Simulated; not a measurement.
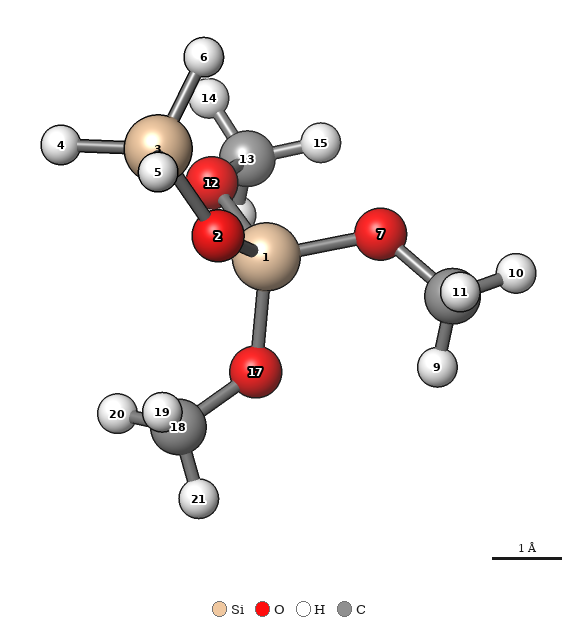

*The starting structure (ball-and-stick view, seen at a tilt; atoms are numbered from 1 in the order of the input).*

## Molecular dynamics of C3H12O4Si2 (part 1 of 2)

The run: molecular dynamics of C3H12O4Si2. Method and program: RKS PBE-D4/6-31G.

The run did not end well. One setting was made poor on purpose. It belongs to a series of runs on one base structure; here: dynamics from the start.

**The input**
```yaml
crystal:
  periodic: [false, false, false]
  atoms:
    - { symbol: Si, position_ang: [-0.553904, -0.501809, 0.14788] }
    - { symbol: O, position_ang: [-0.586674, -0.862703, 1.802565] }
    - { symbol: Si, position_ang: [-1.109069, -0.126668, 3.287605] }
    - { symbol: H, position_ang: [-2.618299, -0.176834, 3.399956] }
    - { symbol: H, position_ang: [-0.488988, -0.937163, 4.402387] }
    - { symbol: H, position_ang: [-0.642968, 1.311959, 3.378756] }
    - { symbol: O, position_ang: [0.888945, 0.182916, -0.478047] }
    - { symbol: C, position_ang: [2.071954, -0.604356, -0.830554] }
    - { symbol: H, position_ang: [1.790964, -1.507364, -1.397764] }
    - { symbol: H, position_ang: [2.706957, 0.045886, -1.449134] }
    - { symbol: H, position_ang: [2.624395, -0.896602, 0.079711] }
    - { symbol: O, position_ang: [-1.762832, 0.704758, -0.043738] }
    - { symbol: C, position_ang: [-1.849478, 1.575354, -1.218451] }
    - { symbol: H, position_ang: [-2.532666, 2.394106, -0.949753] }
    - { symbol: H, position_ang: [-0.858665, 1.981824, -1.480868] }
    - { symbol: H, position_ang: [-2.261886, 1.022841, -2.081496] }
    - { symbol: O, position_ang: [-0.755634, -1.979721, -0.71037] }
    - { symbol: C, position_ang: [-1.566415, -3.094067, -0.219482] }
    - { symbol: H, position_ang: [-1.354186, -3.298745, 0.843748] }
    - { symbol: H, position_ang: [-2.6423, -2.877914, -0.344035] }
    - { symbol: H, position_ang: [-1.298452, -3.968999, -0.829514] }
basis:
  gaussian: { orbitals: "6-31G" }
hamiltonian:
  xc: pbe
  dispersion: d4
md:
  timestep: 4.0
  n_steps: 40
  ensemble: nvt_langevin
  temperature: 3000.0
  initial_velocities: maxwell_boltzmann
  seed: 124399
  friction: 0.005
```

Machine: 2 threads of Intel Xeon @ 2.50GHz (Skylake/Cascade Lake), 189 GiB of memory available, shared host.

Launched with:
```bash
dft run input.yaml --threads 2 --pin off --max-ram 3072MiB --backend cpu --events-out ev --progress --plain --runs-dir out
```

**The program's output**
```
Engine: dft, x86_64-unknown-linux-gnu
Functional definition: PBE
  parameter kappa = 0.804
  parameter beta = 0.06672455060314922
  exchange = pbe_x(kappa = kappa, mu = beta*pi^2/3)
  correlation = pbe_c(beta = beta)
1789 factors; their error is unknown
mean field evaluation 1: about -27207.6084 eV, gradient 9.6e1 eV
mean field evaluation 2: about -27152.2094 eV, gradient 1.9e2 eV
mean field evaluation 4: about -27225.7328 eV, gradient 1.4e1 eV
mean field evaluation 8: about -27226.1567 eV, gradient 2.3e-1 eV
mean field evaluation 16: about -27226.0083 eV, gradient 8.1e-4 eV
mean field -27226.00831016 eV, -1000.5373509470 hartree, gradient 5.0e-5 eV, S^2 0.000000; 0 other end points of the search recorded, 0 dependent functions left out
the calculation of the forces begins
reference -27226.00835274 eV, -1000.5373525119 hartree; 45, 45 occupied and 68, 68 virtual orbitals, 1789 factors
md step     0: t =     0.00 fs  T =  2857.1 K  F+E_penalty+E_count = -27226.53521970 eV  E_kin = 7.755600 eV  (29 SCF iters)
these checks for a lower state are left out or cut short: starts, cluster_reference, orbital_swaps, neighbouring_geometries, increment
1789 factors; their error is unknown
mean field -27216.57094559 eV, -1000.1905341961 hartree, gradient 1.7e-5 eV, S^2 0.000000; 0 other end points of the search recorded, 0 dependent functions left out
the calculation of the forces begins
reference -27216.57099238 eV, -1000.1905359154 hartree; 45, 45 occupied and 68, 68 virtual orbitals, 1789 factors
md step     1: t =     4.00 fs  T =  2490.1 K  F+E_penalty+E_count = -27217.14994310 eV  E_kin = 6.759184 eV  (36 SCF iters, 15 dispersion substeps)
these checks for a lower state are left out or cut short: starts, cluster_reference, orbital_swaps, neighbouring_geometries, increment
1789 factors; their error is unknown
mean field evaluation 32: about -27210.9438 eV, gradient 2.5e-4 eV
mean field -27210.94376240 eV, -999.9837390281 hartree, gradient 1.4e-5 eV, S^2 0.000000; 0 other end points of the search recorded, 0 dependent functions left out
the calculation of the forces begins
reference -27210.94381437 eV, -999.9837409378 hartree; 45, 45 occupied and 68, 68 virtual orbitals, 1789 factors
md step     2: t =     8.00 fs  T =  5754.9 K  F+E_penalty+E_count = -27211.55459244 eV  E_kin = 15.621469 eV  (39 SCF iters, 23 dispersion substeps)
these checks for a lower state are left out or cut short: starts, cluster_reference, orbital_swaps, neighbouring_geometries, increment
1789 factors; their error is unknown
mean field -27190.73518731 eV, -999.2410875914 hartree, gradient 1.8e-5 eV, S^2 0.000000; 0 other end points of the search recorded, 0 dependent functions left out
the calculation of the forces begins
reference -27190.73524687 eV, -999.2410897801 hartree; 45, 45 occupied and 68, 68 virtual orbitals, 1789 factors
md step     3: t =    12.00 fs  T = 70862.5 K  F+E_penalty+E_count = -27191.34129984 eV  E_kin = 192.353328 eV  (61 SCF iters, 47 dispersion substeps)
these checks for a lower state are left out or cut short: starts, cluster_reference, orbital_swaps, neighbouring_geometries, increment
1789 factors; their error is unknown
mean field evaluation 64: about -27157.8389 eV, gradient 4.8e-2 eV
mean field -27157.83914169 eV, -998.0321802128 hartree, gradient 2.1e-6 eV, S^2 0.000000; 0 other end points of the search recorded, 0 dependent functions left out
the calculation of the forces begins
reference -27157.83922578 eV, -998.0321833029 hartree; 45, 45 occupied and 68, 68 virtual orbitals, 1789 factors
md step     4: t =    16.00 fs  T = 622404.1 K  F+E_penalty+E_count = -27158.41758883 eV  E_kin = 1689.491106 eV  (143 SCF iters, 131 dispersion substeps)
these checks for a lower state are left out or cut short: starts, cluster_reference, orbital_swaps, neighbouring_geometries, increment
1789 factors; their error is unknown
mean field evaluation 96: about -27178.6564 eV, gradient 1.8e0 eV
mean field evaluation 128: about -27178.5803 eV, gradient 2.4e-5 eV
mean field evaluation 160: about -27178.5803 eV, gradient 1.3e-3 eV
mean field evaluation 192: about -27178.5801 eV, gradient 9.0e-2 eV
mean field evaluation 224: about -27178.5803 eV, gradient 5.6e-4 eV
mean field evaluation 256: about -27178.5803 eV, gradient 7.9e-4 eV
mean field evaluation 288: about -27178.5803 eV, gradient 1.8e-7 eV
mean field evaluation 320: about -27178.5803 eV, gradient 1.0e-2 eV
mean field -27178.58026255 eV, -998.7944023452 hartree, gradient 2.8e-6 eV, S^2 0.000000; 0 other end points of the search recorded, 0 dependent functions left out
the calculation of the forces begins
reference -27178.58036626 eV, -998.7944061566 hartree; 45, 45 occupied and 68, 68 virtual orbitals, 1789 factors
1789 factors; their error is unknown
mean field evaluation 352: about -27178.5803 eV, gradient 1.7e-8 eV
mean field evaluation 384: about -27178.6092 eV, gradient 2.8e0 eV
mean field evaluation 416: about -27149.7347 eV, gradient 3.7e1 eV
mean field evaluation 448: about -27178.5803 eV, gradient 1.8e-2 eV
mean field evaluation 480: about -27178.5803 eV, gradient 4.8e-6 eV
mean field evaluation 512: about -27178.4775 eV, gradient 8.7e-1 eV
mean field evaluation 544: about -27178.3284 eV, gradient 2.0e0 eV
mean field evaluation 576: about -27178.5802 eV, gradient 3.7e-2 eV
mean field evaluation 608: about -27178.5803 eV, gradient 6.7e-4 eV
mean field evaluation 640: about -27178.5801 eV, gradient 1.0e-1 eV
mean field evaluation 672: about -27178.5802 eV, gradient 2.2e-2 eV
mean field evaluation 704: about -27178.5803 eV, gradient 8.5e-4 eV
mean field evaluation 736: about -27178.5803 eV, gradient 8.2e-4 eV
mean field evaluation 768: about -27178.5803 eV, gradient 3.8e-7 eV
mean field evaluation 800: about -27178.5803 eV, gradient 3.3e-7 eV
```

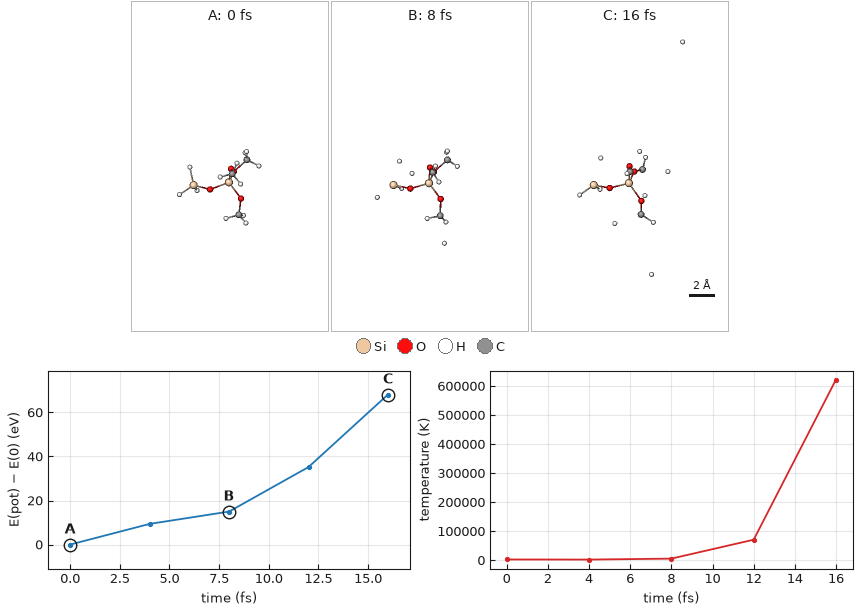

*Frames of the molecular dynamics (ball-and-stick, seen at a tilt) above the curves, on which the letters mark them.*

The trajectory kept here has 5 frames over 16 fs. The temperature starts at 2857 K, ranges from 2490 to 622404 K and averages 233007 K over the second half. The potential energy ends 68.118 eV above its first value. After an unweighted best fit of the last frame on the first, the root-mean-square displacement is 3.21 Å, and H15 has moved furthest (12.98 Å).

Run time: the PBE-D4/6-31G dynamics run behind this (21 atoms in its input) was stopped at its time limit after 34 min of wall time on 2 threads of Intel Xeon at 2.5 GHz (Skylake/Cascade Lake). The machine was shared, so the time is rough. The program was a development build.
